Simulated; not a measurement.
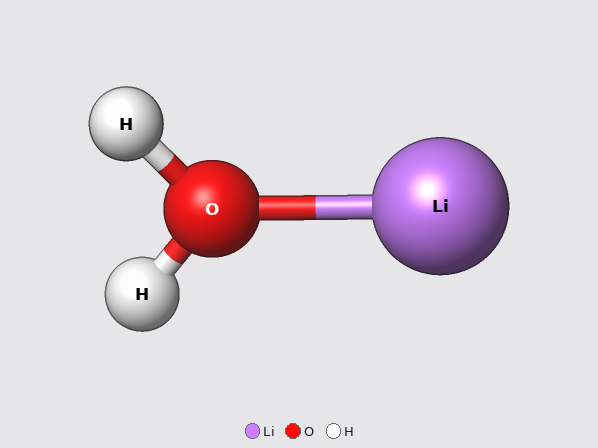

State: charge +1, singlet. Geometry: atoms displaced at random (about 0.05 Å) from a stationary point of GFN2-xTB. Method: RKS PBE0-D4/def2-TZVPP.

### What is the HOMO energy (Kohn–Sham orbital)?

−15.96 eV.

### What is the HOMO–LUMO gap?

10.41 eV.

Run time: the PBE0-D4/def2-TZVPP run behind this (4 atoms in its input) needed 0.3 s of wall time on 4 threads (processor not recorded). The program was a development build.
